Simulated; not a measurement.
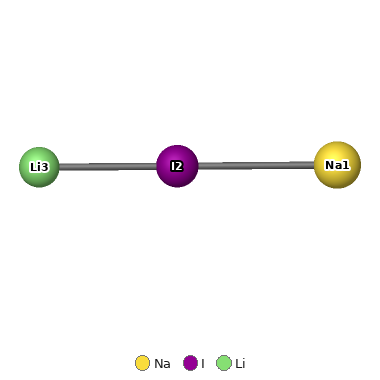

The system is Na⁺ + ILi; the picture shows the reference structure. Coordinates scanned: (1) distance Na1–I2; (2) distance I2–Li3. Nothing is relaxed (the angle Na1–I2–Li3 is fixed at 180 degrees). The scan uses a 17 × 17 grid. Energies are in kJ/mol, from the lowest grid point. The D4 coefficients can switch as the alkali atoms part, which puts small steps into the map. Computed with RKS PBE0-D4/def2-SVPD.

Its coordinates:

```
atom    x (Å)   y (Å)   z (Å)
  Na  -2.8870  0.0000  0.0000
   I   0.0000  0.0000  0.0000
  Li   2.4890  0.0000  0.0000
```

Range: distance Na1–I2 from 2.440 to 4.040 Å; distance I2–Li3 from 2.136 to 3.736 Å.

Question: What will the energy surface look like?

Answer: The lowest grid point is at distance Na1–I2 = 2.887 Å, distance I2–Li3 = 2.489 Å. The highest grid point, distance Na1–I2 = 4.040 Å, distance I2–Li3 = 3.736 Å, lies 145 kJ/mol above the lowest.

```
distance I2–Li3 ↓, distance Na1–I2 →  2.440  2.547  2.704  2.887  3.090  3.308  3.541  3.785  4.040
                               3.607    106     86     72     70     77     89    104    118    134
                               3.357     89     69     55     52     58     70     84     97    112
                               3.119     74     54     39     35     41     52     64     77     91
                               2.893     58     38     22     18     23     33     45     57     70
                               2.682     46     25     10      5      9     19     29     41     53
                               2.489     42     21      5      0      4     12     22     33     45
                               2.318     51     30     13      8     11     19     28     38     49
                               2.180     73     51     34     28     31     39     48     58     69
```

The table holds every second grid line.

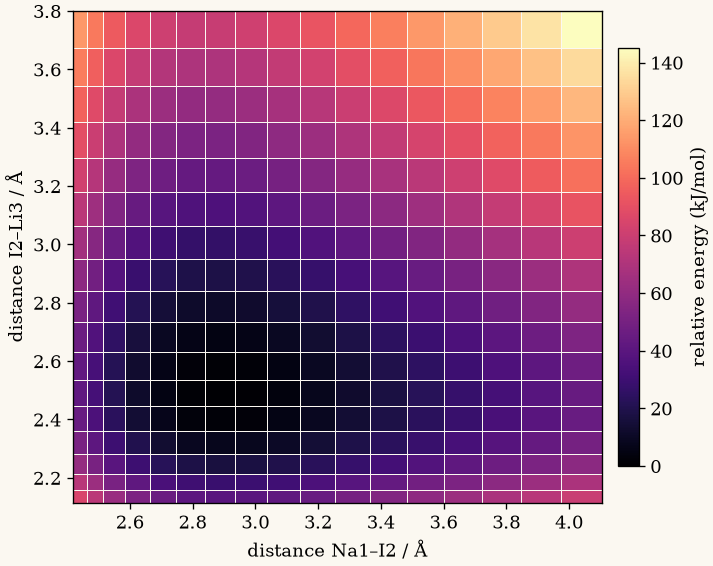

In the figure: one coloured cell a grid point.

Each point was launched as `dft run input.yaml --threads 1 --pin off --max-ram 2560MiB --backend cpu --events-out ev --progress --plain --runs-dir out`. The whole map (289 points run) took 13 min on 1 thread of Arm Neoverse V2, on a shared host.
